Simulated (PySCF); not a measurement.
C3H11NSi3

The calculation's input:

```
{"job": {"kind": "uv", "xc": "wB97X-D", "basis": "def2-SVPD", "nstates": 8, "ntriplets": 3}, "charge": 0, "multiplicity": 1}
N     -3.379637    -1.539447     0.867592
C     -2.262831    -1.522487     0.613724
C     -0.885094    -1.458034     0.260562
Si    -0.617328    -0.092978    -1.081641
Si    -1.311912     1.974137    -0.296513
C      1.235376    -0.166599    -1.542960
Si     2.502961     0.001651    -0.134007
H     -0.301915    -1.230413     1.153983
H     -0.571675    -2.434804    -0.110655
H     -1.373782    -0.580207    -2.255735
H     -1.761626     2.831718    -1.396274
H     -2.411183     1.870965     0.661878
H     -0.222454     2.697097     0.371150
H      1.437995    -1.095659    -2.077730
H      1.419722     0.632231    -2.261823
H      2.421274    -1.167927     0.746754
H      2.220500     1.213803     0.637713
H      3.852849     0.073270    -0.697193
```

Run with:

```sh
OMP_NUM_THREADS=1 python probes_run.py task.json out
```

Geometry: GFN2-xTB.

The calculation used wB97X-D/def2-SVPD, SCF density, gas phase in PySCF 2.14.0.

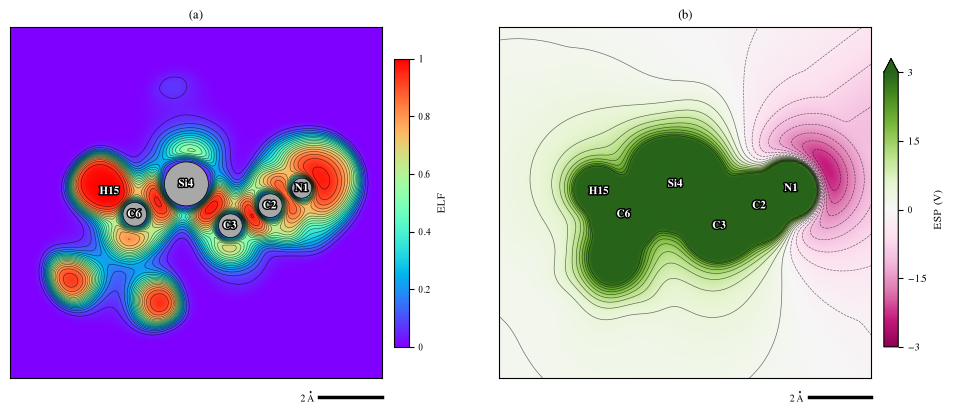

Figure 1. (a) ELF; (b) molecular electrostatic potential on the plane of atoms C2, C3 and Si4. Grey discs cover the atomic cores in the ELF map.

What does the map show?

Answer. Atoms in the plane: N, C, Si and H.
C–N (1.15 Å): the ELF peaks at about 0.90 between the atoms: a short, multiple covalent bond.
C–C (1.42 Å): the ELF peaks at about 0.95 between the atoms, as expected for localised, covalent bonding.
C–Si (1.91 Å): the ELF peaks at about 0.95 between the atoms (a covalent bond).
C–H (1.09 Å): the ELF climbs to about 1 towards the hydrogen, as it does in any bond to H (a covalent bond by its length).
The ELF also peaks beside N1, away from the bonds: lone-pair regions.
In this plane, outside the dense part of the molecule, the potential is most negative (−2.4 V) near N1.

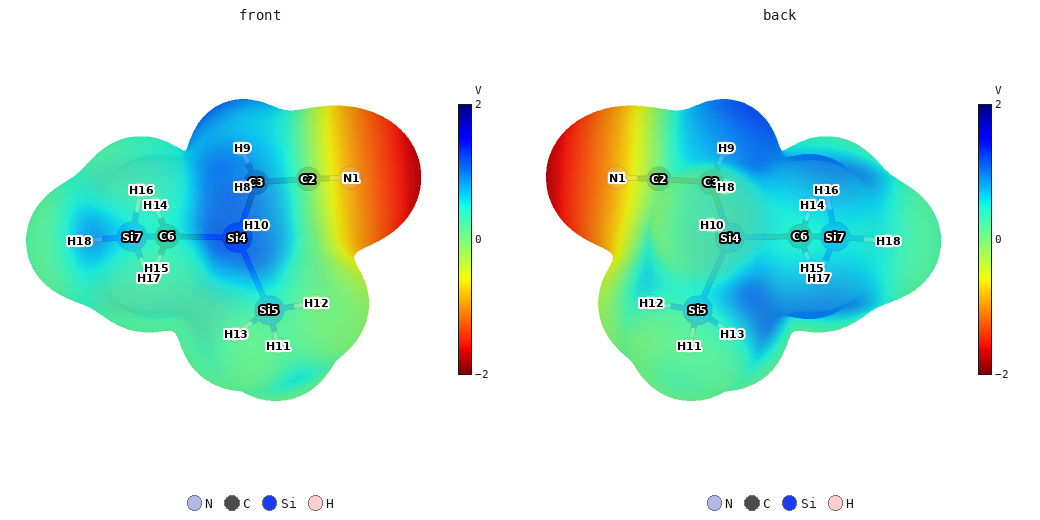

Figure 2. The electrostatic potential painted on the density surface at 0.001 e/bohr³, seen from the front and from behind; red is negative and blue positive.

Which sites attract a positive test charge, and which a negative one?

Answer. A positive charge is drawn to the negative regions and a negative charge to the positive ones. The most negative region (about −1.8 V) lies over N1, the most positive (about +1.2 V) over the H and Si atoms. N1 is a likely acceptor of a hydrogen bond.

How polar is the molecule by this calculation?

Answer. Its dipole moment is 4.55 D.

Run time: the TDDFT wB97X-D/def2-SVPD run behind this (18 atoms in its input) needed 2.4 min of wall time on one thread of Arm Neoverse N1, with a peak memory of 1 GiB. The host was shared with other jobs.
